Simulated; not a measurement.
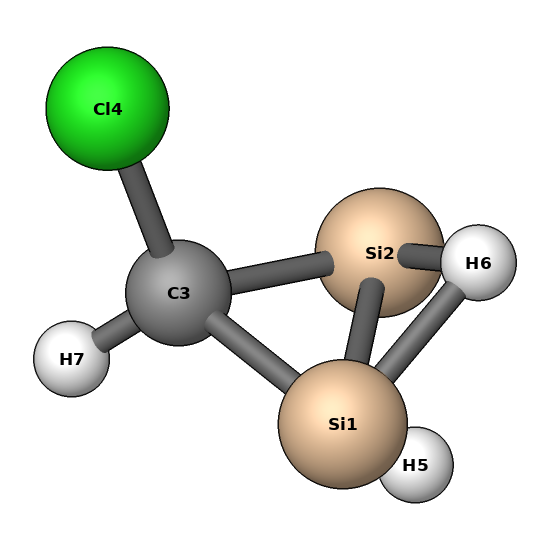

The questions are on Mulliken charges. Computed geometry: PBE0-D4/def2-TZVP optimisation. No frequency run is at hand to confirm it as a minimum. Method: RKS PBE0-D4/def2-TZVP.

Q: Which atom carries the highest charge (most positive or least negative)?

A: H7 (0.15 e).

Q: And the lowest?

A: C3 (−0.18 e).

Give the Mulliken charges atom by atom.

```csv
atom,value (e)
Si1,0.01
Si2,0.01
C3,−0.18
Cl4,−0.14
H5,0.06
H6,0.08
H7,0.15
```

Mulliken values depend strongly on the basis set and can even reverse the polarity of a bond.

Time and hardware: the PBE0-D4/def2-TZVP run behind this (7 atoms in its input) took 35 s of wall time on 2 threads of Arm Neoverse V2. The host was shared, and the program was a development build.
